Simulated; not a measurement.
## 2H-WOS bilayer, AA: dipole of the cell against applied field, fitted and tested on a withheld row

System: 2H-WOS bilayer, AA, 2 S, 2 W and 2 O in the cell. Cell as run: a = 2.986, b = 2.986, c = 26.907 Å, angles 90.0, 90.0, 120.0°, 6 atoms. From the study “2H-WOS bilayer (AA) in a perpendicular field”.

Method: plane-wave DFT, r2SCAN-D4, built-in PAW; response to a field along the normal, atoms held. The program's warnings: vacuum below Fermi and xc potential rough in thin density. Semilocal functionals give gaps that are too small, and excitons are not included. Spin-orbit coupling is left out, which matters for the bands of elements this heavy.

The table, with one value held back:

```tsv
applied field (V/Å)	dipole of the cell (e·Å)
-0.3	-0.2510
-0.1	-0.1756
0	-0.1352
0.1	?
0.5	0.0793
```

Q: Fit the rows given and predict the dipole of the cell at applied field = 0.1 V/Å.

**Law.** In a weak field the induced dipole is proportional to the field, so the points should lie on a straight line whose intercept is the permanent dipole. In symbols, p = c0 + c1 F, with dipole of the cell in e·Å.

**Fit.** Least squares on 4 rows: the means are 0.025 for F and -0.120625 for the value; the sums about the means are Sxx = 0.3475 and Sxy = 0.144572. So c1 = Sxy/Sxx = 0.416036 and c0 = -0.120625 − c1 × 0.025 = -0.131026.

```tsv
applied field (V/Å)	computed	fit	computed − fit
-0.3	-0.2510	-0.25584	0.00484
-0.1	-0.1756	-0.17263	-0.00297
0	-0.1352	-0.13103	-0.00417
0.5	0.0793	0.07699	0.00231
```

The slope, 0.416 e Å²/V, is the response of the cell; times 14.40 eV Å it is a polarisability volume α of 5.99 Å³. Over the cell's area of 7.723 Å², 4πα/A = 9.75 Å, which in a slab model is d (1 − 1/ε).

**Prediction.** At applied field = 0.1 V/Å the law predicts -0.08942 e·Å. The computed value is -0.0934 e·Å, 0.00398 below the prediction (4.4 % of it). The row lies between fitted rows, so this is an interpolation. The miss is about equal to the rms residual of the fit, 0.00371.

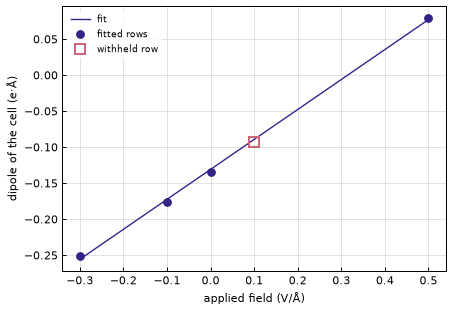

The rows, the fitted law and the withheld row.

Measured cost of this study's runs, whether or not they are used above (r2SCAN-D4, WSO, 6 atoms, k-mesh 18×18×1, cutoff 500 eV), all on 4 threads of Intel Xeon Platinum 8375C at 2.90GHz (Ice Lake), shared host:

| run | runs | wall time |
| --- | --- | --- |
| SCF, bands and DOS | 2 | 31 to 32 s each |
| SCF and bands | 3 | 18 s each |

[Logs are printed without paths, hosts, clocks, repeated set-up lines and the standing remarks that a program may print on its own settings, such as how far it seeks lower states.]

[Hosts, paths, dates, database ids (printed as entryN), source tags and the programs' standing remarks are cut or masked in the printed files.]

[Maps of the electrostatic potential energy from the program leave out the sawtooth potential of an applied field or a dipole correction, so their vacuum need not be flat; planar profiles and work functions include it.]
